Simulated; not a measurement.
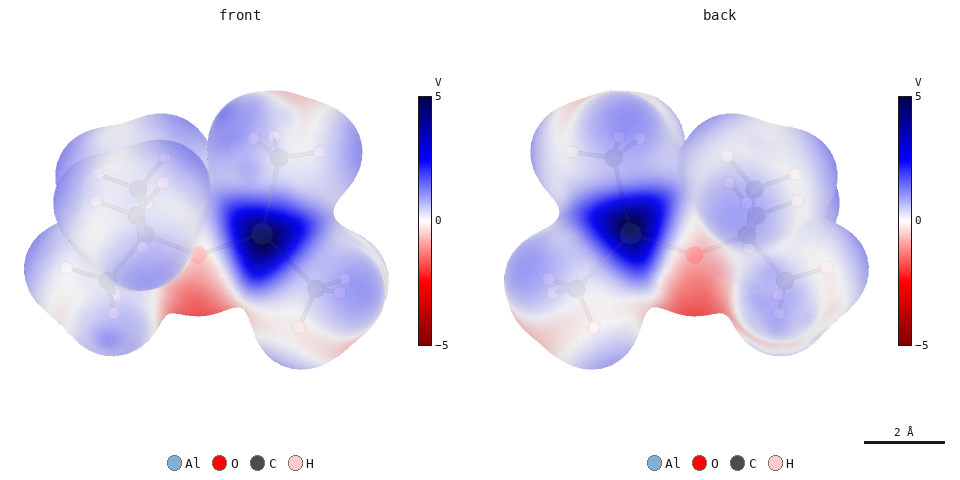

Figure. C$_{6}$H$_{15}$AlO. The electrostatic potential painted on the density surface at 0.004 e/bohr³, seen from the front and from behind; the colour scale runs from red (negative) to blue (positive).

The reactant side of a reaction path; geometry: PBE0-D4/def2-TZVP.

Method: RKS PBE0-D4/def2-TZVPP.

```json
{"atom": "Al", "x (Å)": "-0.1131", "y (Å)": "-1.2252", "z (Å)": "-1.1016"}
{"atom": "O", "x (Å)": "0.3467", "y (Å)": "-0.5070", "z (Å)": "0.3610"}
{"atom": "C", "x (Å)": "0.2526", "y (Å)": "0.7291", "z (Å)": "1.0293"}
{"atom": "C", "x (Å)": "1.0984", "y (Å)": "1.7634", "z (Å)": "0.2952"}
{"atom": "C", "x (Å)": "-1.2029", "y (Å)": "1.1796", "z (Å)": "1.0808"}
{"atom": "C", "x (Å)": "0.7869", "y (Å)": "0.5224", "z (Å)": "2.4401"}
{"atom": "H", "x (Å)": "1.8220", "y (Å)": "0.1767", "z (Å)": "2.4011"}
{"atom": "C", "x (Å)": "0.4316", "y (Å)": "-3.0792", "z (Å)": "-1.3340"}
{"atom": "C", "x (Å)": "-1.1373", "y (Å)": "-0.2353", "z (Å)": "-2.4402"}
{"atom": "H", "x (Å)": "1.0859", "y (Å)": "2.7256", "z (Å)": "0.8130"}
{"atom": "H", "x (Å)": "2.1337", "y (Å)": "1.4214", "z (Å)": "0.2289"}
{"atom": "H", "x (Å)": "0.7189", "y (Å)": "1.9192", "z (Å)": "-0.7182"}
{"atom": "H", "x (Å)": "-1.5948", "y (Å)": "1.3327", "z (Å)": "0.0719"}
{"atom": "H", "x (Å)": "-1.3072", "y (Å)": "2.1181", "z (Å)": "1.6307"}
{"atom": "H", "x (Å)": "-1.8125", "y (Å)": "0.4217", "z (Å)": "1.5791"}
{"atom": "H", "x (Å)": "0.1943", "y (Å)": "-0.2349", "z (Å)": "2.9578"}
{"atom": "H", "x (Å)": "0.7496", "y (Å)": "1.4490", "z (Å)": "3.0180"}
{"atom": "H", "x (Å)": "-0.4200", "y (Å)": "-3.7166", "z (Å)": "-1.5938"}
{"atom": "H", "x (Å)": "0.8974", "y (Å)": "-3.4846", "z (Å)": "-0.4331"}
{"atom": "H", "x (Å)": "1.1505", "y (Å)": "-3.1765", "z (Å)": "-2.1549"}
{"atom": "H", "x (Å)": "-1.0894", "y (Å)": "-0.7093", "z (Å)": "-3.4245"}
{"atom": "H", "x (Å)": "-0.7959", "y (Å)": "0.7982", "z (Å)": "-2.5477"}
{"atom": "H", "x (Å)": "-2.1954", "y (Å)": "-0.1886", "z (Å)": "-2.1588"}
```

Which sites attract a positive test charge, and which a negative one?

A positive charge is drawn to the negative regions and a negative charge to the positive ones. The most negative region (about −1.6 V, or −37 kcal/mol for a unit charge) lies over O2, the most positive (about +4.6 V, or +106 kcal/mol for a unit charge) over Al1. O2 is a likely acceptor of a hydrogen bond.

A run of the PBE0-D4/def2-TZVPP calculation behind this (23 atoms in its input) took 19 s of wall time on one NVIDIA H100 GPU, with 5 threads of AMD EPYC 7R13. The command was `dft run in.yaml --threads 5 --pin off --events-out ev --progress --plain --max-ram 66560MiB --backend cuda --devices 0, --max-vram 37GiB`. The host and GPU were shared, and the program was a development build.
